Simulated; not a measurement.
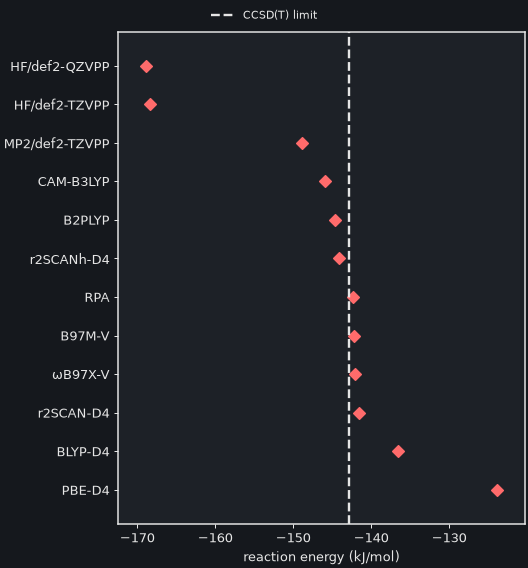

Electronic reaction energy of B₂NH₅O (BB(N)O) + SiH₄O (O[SiH3]) → BSiNH₆O₂ (NB(O)O[SiH3]) + BH₃ (B) (SMILES in brackets) at several levels (functionals in def2-TZVPP unless a basis is named), isolated molecules at PBE0-D4 triple-zeta geometries, minima by their frequencies, no zero-point or thermal terms. The line is frozen-core CCSD(T) at the basis limit (MP2 extrapolated from triple and quadruple zeta, plus CCSD(T) less MP2 in a smaller set). B2PLYP and RPA hold a correlation term that converges slowly with the basis, so part of the distance to the limit is basis error. No dispersion term is added to CAM-B3LYP and B2PLYP. The distance of MP2/def2-TZVPP to the limit includes basis error.

Question: What range do the values span, the line included?

Answer: From −168.8 kJ/mol (HF/def2-QZVPP) to −123.9 kJ/mol (PBE-D4).

Question: Which level comes closest to the line (CCSD(T) limit), and which misses most?

Answer: Closest RPA (−142.4 kJ/mol), against −142.8 kJ/mol; farthest HF/def2-QZVPP (−168.8 kJ/mol).

Caveats: one conformer of each flexible molecule.
